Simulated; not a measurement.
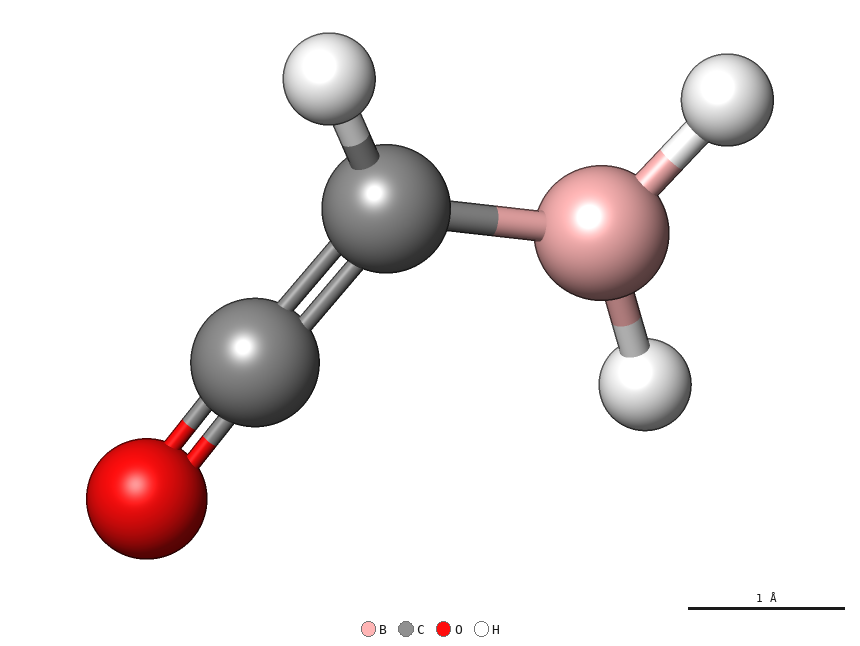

The picture shows the input geometry.

Input:

```yaml
crystal:
  periodic: [false, false, false]
  atoms:
    - {symbol: B, position_ang: [-0.654561, 0.819084, -0.198703]}
    - {symbol: C, position_ang: [0.512620, -0.121594, -0.333487]}
    - {symbol: C, position_ang: [0.559495, -1.119069, 0.537767]}
    - {symbol: O, position_ang: [0.560963, -1.966090, 1.310257]}
    - {symbol: H, position_ang: [-0.756510, 1.739612, -0.952762]}
    - {symbol: H, position_ang: [-1.468882, 0.640166, 0.658296]}
    - {symbol: H, position_ang: [1.307976, -0.060108, -1.067066]}
basis:
  gaussian: {orbitals: "6-31G*"}
hamiltonian: {xc: {name: BLYP}, dispersion: d4}
md: {timestep: 1 fs, n_steps: 50, ensemble: nvt_langevin, temperature: 500, initial_velocities: maxwell_boltzmann, friction: 0.01, seed: 494}
```

Command:

```sh
dft run in.yaml --threads 2 --pin off --events-out ev --progress --plain --max-ram 4352MiB
```

Output (its end):

```
mean field -4843.54425639 eV, -177.9969683503 hartree, gradient 2.5e-5 eV, S^2 0.000000; 1 other end points of the search recorded, 0 dependent functions left out
the calculation of the forces begins
reference -4843.54449298 eV, -177.9969770448 hartree; 14, 14 occupied and 52, 52 virtual orbitals, 734 factors
md step    50: t =    50.00 fs  T =   160.1 K  F+E_penalty+E_count = -4843.76939610 eV  E_kin = 0.144886 eV  (27 SCF iters, 3 dispersion substeps)
Total energy: -4843.76963269 eV, -178.0052507763 hartree
Atom 0 at    -0.490382     1.006568    -0.128617 Å, force     0.811704    -1.163580     0.352910 eV/Å
Atom 1 at     0.335965    -0.240321    -0.454426 Å, force    -0.343986     0.521834     0.686293 eV/Å
Atom 2 at     0.647845    -1.116149     0.525512 Å, force    -1.114905     3.186686    -3.880950 eV/Å
Atom 3 at     0.822592    -1.853993     1.368990 Å, force     0.856744    -2.875500     3.429903 eV/Å
Atom 4 at    -0.774123     1.799902    -0.922937 Å, force    -0.200524     0.573698    -0.922139 eV/Å
Atom 5 at    -0.783350     1.165268     0.980796 Å, force    -0.467577     0.238355     1.081731 eV/Å
Atom 6 at     0.707129    -0.384267    -1.445833 Å, force     0.458546    -0.481493    -0.747748 eV/Å
Dipole moment:     0.155411    -0.172101    -0.150716 e Å
```

Self-consistency was reached.

Time and hardware: the run behind this (7 atoms in its input) took 30 s of wall time on 2 threads of Arm Neoverse V2. The host was shared with other jobs. The program was a development build.
